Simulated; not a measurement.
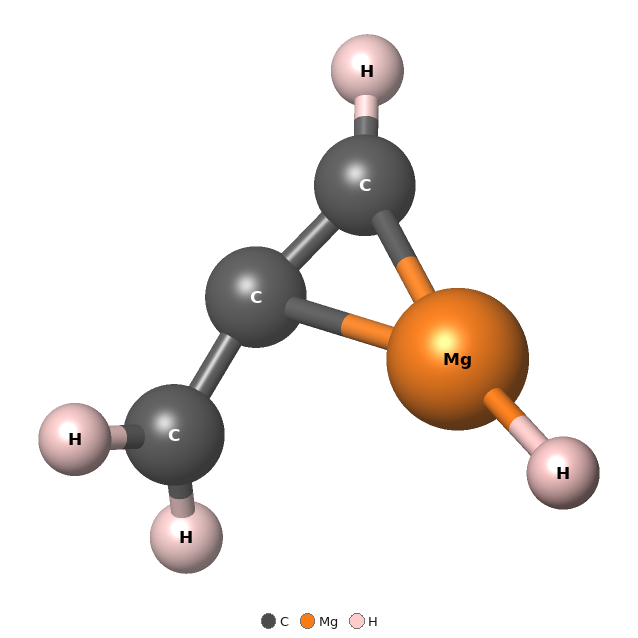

The computed structure is the end point of a PBE0-D4/def2-TZVP optimisation. No frequency run is at hand to confirm it as a minimum. Level of theory: RKS PBE0-D4/def2-TZVPP.

Estimate the HOMO–LUMO gap.

Answer. 5.97 eV.

Estimate the HOMO energy (Kohn–Sham orbital).

Answer. −6.66 eV.

What is the dispersion correction?

Answer. −11.6 kJ/mol.

The PBE0-D4/def2-TZVPP run behind this (8 atoms in its input) took 1.6 s on 2 threads of AMD EPYC 9B14. The host was shared, and the program was a development build.
